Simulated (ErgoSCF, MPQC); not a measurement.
# PH (SMILES [PH]): a chain of runs

Wanted: a single-point energy (triplet PH, UOLYP/6-311G**), then a single-point energy (triplet PH, UOLYP/6-311G**), then the energy (triplet PH, UOLYP/6-311G**), then a single-point energy (triplet PH, USVWN5/aug-cc-pVDZ), then a single-point energy (singlet PH, USVWN5/aug-cc-pVDZ), then the energy (triplet PH, USVWN5/aug-cc-pVDZ), then a single-point energy (triplet PH, USVWN5/aug-cc-pVDZ) of HP. Among other things, some runs vary the lindep tol. 

The calculation is run with ErgoSCF 3.8, MPQC 2.3.1.

8 further runs of the same task are left out: 2 that didn't finish, 6 set aside as unsound or not needed. Runs told in other sessions of the task aren't counted.

### 1 Starting point

PH: 2 atoms, total charge 0, spin state triplet. As SMILES, `[PH]`. The shape is that of a GFN2-xTB optimisation.

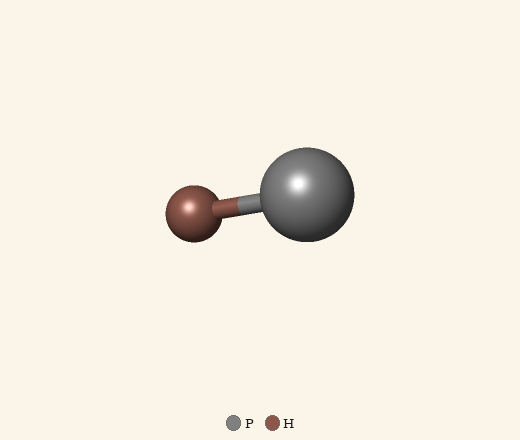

The structure, seen from a chosen angle (phosphorus grey, hydrogen brown).

### 2 A single-point energy at UOLYP/6-311G(d,p) (run 1)

File run.inp:

```
set_nthreads(1)
molecule_inline
P  0.00000000 0.00000000 0.00000000
H  0.00000000 0.00000000 2.64385913
EOF
charge = 0
basis = "6-311G**"
scf.use_diagonalization = 1
scf.convergence_threshold = 1e-06
spin_polarization = 2
scf.max_number_of_iterations = 70
XC.type = "GC2"
scf.output_mulliken_pop = 1
tmpdir = "."
run "OLYP"
```

The basis set 6-311G** is read from a file made from the Basis Set Exchange's data (not shown).

Launch:

```
ergo run.inp
```

What it wrote:

```text
[...]
INDF Weighted mixed functional:
[...]
INSC Energy   1 =       -199.62961470044
[...]
INDE E_LUMO =         -0.14226868890
[...]
INSC Energy  12 =       -341.89052686799  ( diff     -0.000000000047351 )
[...]
RESC CONVERGED after  12 iterations.
RESC FINAL ENERGY:       -341.89052686799
RESC FINAL <S2> =          2.00593448661
[...]
INSC SCF: dipole_moment_x [atomic units] =      -0.00000000
INSC SCF: dipole_moment_y [atomic units] =       0.00000000
INSC SCF: dipole_moment_z [atomic units] =       0.27238429
[...]
```

Wall time 1 s (1 thread of Arm Neoverse V2, shared host).

### 3 A single-point energy at UOLYP/6-311G(d,p) (run 2)

Changes to run.inp since step 2:

```diff
@@ -11,3 +11,3 @@
 scf.max_number_of_iterations = 70
-XC.type = "GC2"
+XC.type = "LMG"
 scf.output_mulliken_pop = 1
```

The basis set 6-311G** is read from a file made from the Basis Set Exchange's data (not shown).

Launch:

```
ergo run.inp
```

What it wrote:

```text
[...]
INDF Weighted mixed functional:
[...]
INSC Energy   1 =       -199.62961572662
[...]
INDE E_LUMO =         -0.14225120448
[...]
INSC Energy  12 =       -341.89049932389  ( diff     -0.000000000047862 )
[...]
RESC CONVERGED after  12 iterations.
RESC FINAL ENERGY:       -341.89049932389
RESC FINAL <S2> =          2.00593441268
[...]
INSC SCF: dipole_moment_x [atomic units] =       0.00000000
INSC SCF: dipole_moment_y [atomic units] =      -0.00000000
INSC SCF: dipole_moment_z [atomic units] =       0.27272925
[...]
```

It took 0.98 s on 1 thread of Arm Neoverse V2, shared host.

Runs 3 to 5 aren't shown in full; the table further down has their settings and results.

### 4 A single-point energy at USVWN5/aug-cc-pVDZ (run 6)

File job.in:

```
molecule<Molecule>: (
    symmetry = c1
    unit = bohr
    { atoms geometry } = {
        P  [ 0.00000000 0.00000000 0.00000000 ]
        H  [ 0.00000000 0.00000000 2.64385913 ]
    }
)
basis<GaussianBasisSet>: (
    name = "aug-cc-pVDZ"
    molecule = $:molecule
    basisdir = "."
    puream = yes
)
mpqc: (
    checkpoint = no
    savestate = no
    restart = no
    do_energy = yes
    do_gradient = no
    optimize = no
    mole<UKS>: (
        molecule = $:molecule
        basis = $:basis
        total_charge = 0
        multiplicity = 3
        memory = 1000000000
        print_evals = yes
        print_npa = yes
        maxiter = 70
        value_accuracy = 1e-08
        lindep_tol = 1e-06
        functional<StdDenFunctional>: ( name = "SVWN5" )
        integrator<RadialAngularIntegrator>: ( grid = fine )
        guess_wavefunction<UHF>: (
            molecule = $:molecule
            total_charge = 0
            multiplicity = 3
            memory = 1000000000
            value_accuracy = 1e-3
            basis<GaussianBasisSet>: (
                name = "MINI (Huzinaga)"
                molecule = $:molecule
            )
        )
    )
)
```

The basis set aug-cc-pVDZ is read from a file made from the Basis Set Exchange's data (not shown).

Launch:

```
mpqc -o job.out job.in
```

What it wrote:

```text
MPQC: Massively Parallel Quantum Chemistry
[...]
      USCF::init: total charge = 0
[...]
      iter     1 energy = -339.3978994784 delta = 7.43673e-01
[...]
  Integrated electron density error = -0.000115361357
  iter     1 energy = -340.4780914939 delta = 2.03735e-01
  Integrated electron density error = -0.000007186193
  iter     2 energy = -340.5884287825 delta = 4.41970e-02
[...]
  Integrated electron density error = 0.000000005223
  iter    16 energy = -340.5915301225 delta = 1.06221e-07
  Integrated electron density error = 0.000000005227
  iter    17 energy = -340.5915301225 delta = 5.19334e-08
  Integrated electron density error = 0.000000005228
  iter    18 energy = -340.5915301225 delta = 2.45757e-08
  Integrated electron density error = 0.000000005228
  iter    19 energy = -340.5915301225 delta = 1.22836e-08
[...]
  <S^2>      = 2.003099
  total scf energy = -340.5915301225
Value of the MolecularEnergy: -340.5915301225
[...]
        symmetry = c1
[...]
        nbasis = 36
[...]
      nalpha = 9
      nbeta = 7
[...]
```

Wall time 1.9 s (1 thread of Arm Neoverse V2, shared host).

### 5 The energy at USVWN5/aug-cc-pVDZ (run 7)

Changes to job.in since step 4:

```diff
@@ -31,3 +31,3 @@
         value_accuracy = 1e-08
-        lindep_tol = 1e-06
+        lindep_tol = 1e-08
         functional<StdDenFunctional>: ( name = "SVWN5" )
```

The basis set aug-cc-pVDZ is read from a file made from the Basis Set Exchange's data (not shown).

Launch:

```
mpqc -o job.out job.in
```

What it wrote:

```text
MPQC: Massively Parallel Quantum Chemistry
[...]
      USCF::init: total charge = 0
[...]
      iter     1 energy = -339.3978994784 delta = 7.43673e-01
[...]
  Integrated electron density error = -0.000115361357
  iter     1 energy = -340.4780914939 delta = 2.03735e-01
  Integrated electron density error = -0.000007186193
  iter     2 energy = -340.5884287825 delta = 4.41970e-02
[...]
  Integrated electron density error = 0.000000005223
  iter    16 energy = -340.5915301225 delta = 1.06221e-07
  Integrated electron density error = 0.000000005227
  iter    17 energy = -340.5915301225 delta = 5.19334e-08
  Integrated electron density error = 0.000000005228
  iter    18 energy = -340.5915301225 delta = 2.45757e-08
  Integrated electron density error = 0.000000005228
  iter    19 energy = -340.5915301225 delta = 1.22836e-08
[...]
  <S^2>      = 2.003099
  total scf energy = -340.5915301225
Value of the MolecularEnergy: -340.5915301225
[...]
        symmetry = c1
[...]
        nbasis = 36
[...]
      nalpha = 9
      nbeta = 7
[...]
```

Run time: 1.9 s. Hardware: 1 thread of Arm Neoverse V2, shared host.

### 6 All runs side by side

```
run               level  lindep tol  integration grid     partner    energy (Eh)   ⟨S²⟩  wall time
  1      UOLYP/6-311G**           –               GC2        base    -341.890527  2.006        1 s
  2      UOLYP/6-311G**           –               LMG        base    -341.890499  2.006     0.98 s
  3      UOLYP/6-311G**           –             Turbo        base    -341.890685  2.006     0.98 s
  4  USVWN5/aug-cc-pVDZ      0.0001              fine        base    -340.591530  2.003      1.9 s
  5  USVWN5/aug-cc-pVDZ      0.0001              fine  other spin  not converged      –      7.2 s
  6  USVWN5/aug-cc-pVDZ       1e-06              fine        base    -340.591530  2.003      1.9 s
  7  USVWN5/aug-cc-pVDZ       1e-08              fine        base    -340.591530  2.003      1.9 s
```

### 7 What came out

```
                               quantity          value
run 7, USVWN5/aug-cc-pVDZ: total energy  -340.59153 Eh
        run 7, USVWN5/aug-cc-pVDZ: ⟨S²⟩          2.003
```

Totals of different functionals can't be ranked against each other. All runs together took 16 s, the longest 7.2 s. 1 of the 7 runs did not end normally.
